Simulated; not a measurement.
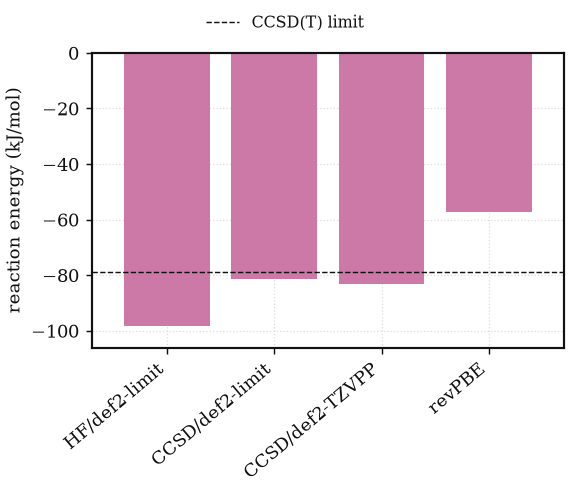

Electronic reaction energy of Si₂N₂H₈ (N[SiH](N)[SiH3]) + NH₃ (N) → SiN₃H₇ (N[SiH](N)N) + SiH₄ ([SiH4]) (SMILES in brackets) at several levels (functionals in def2-TZVPP unless a basis is named), isolated molecules at PBE0-D4 triple-zeta geometries, minima by their frequencies, no zero-point or thermal terms. The line is frozen-core CCSD(T) at the basis limit (MP2 extrapolated from triple and quadruple zeta, plus CCSD(T) less MP2 in a smaller set). The distance of CCSD/def2-TZVPP to the limit includes basis error.

What range do the values span, the line included?

Answer. From −98.2 kJ/mol (HF/def2-limit) to −57.4 kJ/mol (revPBE).

Give the values.

Answer.
```
          level  kJ/mol  less CCSD(T) limit
  HF/def2-limit   −98.2               −19.3
CCSD/def2-limit   −81.4                −2.5
CCSD/def2-TZVPP   −83.2                −4.3
         revPBE   −57.4                21.6
  CCSD(T) limit   −79.0                 0.0
```
